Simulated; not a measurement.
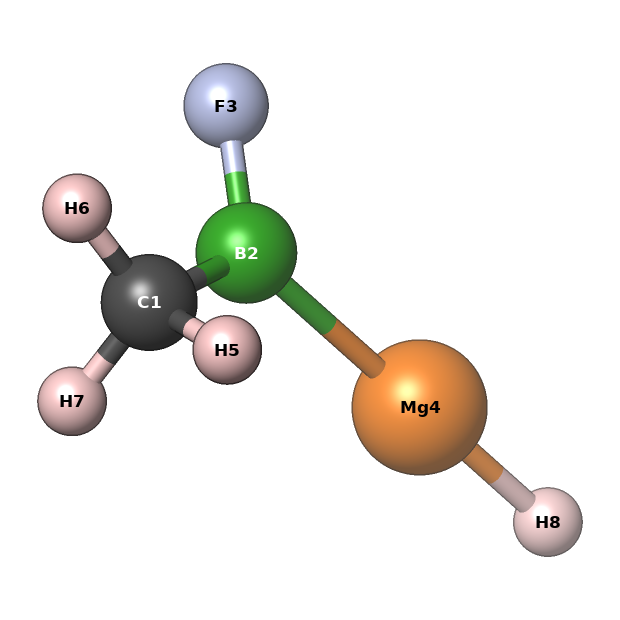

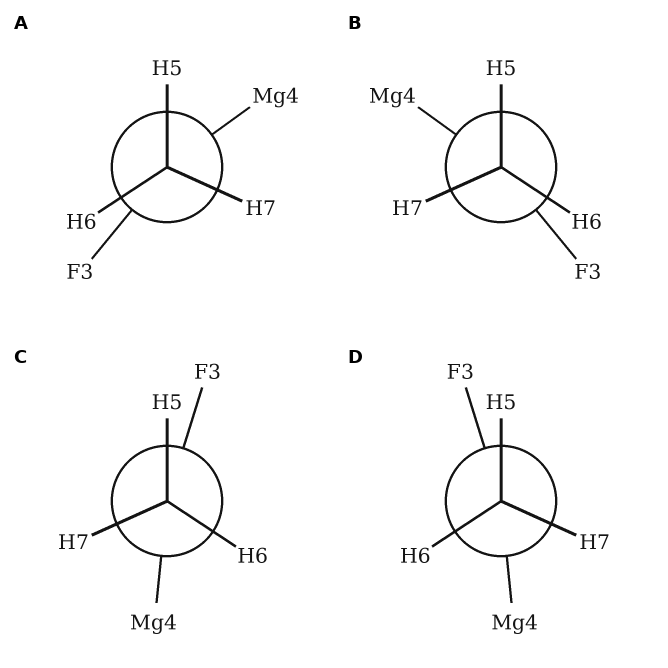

Depth is shown by fading: the farther an atom, the more it takes the colour of the background. Bonds that would overlap in a projection are set slightly apart. Computed geometry: PBE-D4/def2-SVP optimisation. No frequency run is at hand to confirm it as a minimum.

Question: Which Newman projection shows the view along C1–B2, with C1 in front?

Answer: A. The torsion angle H5–C1–B2–Mg4 is 54°, synclinal (gauche).

A run of the calculation behind this (8 atoms in its input) took 75 s (wall time) on 2 threads of Arm Neoverse V1. The host was shared, so the time is rough. The program was a development build.
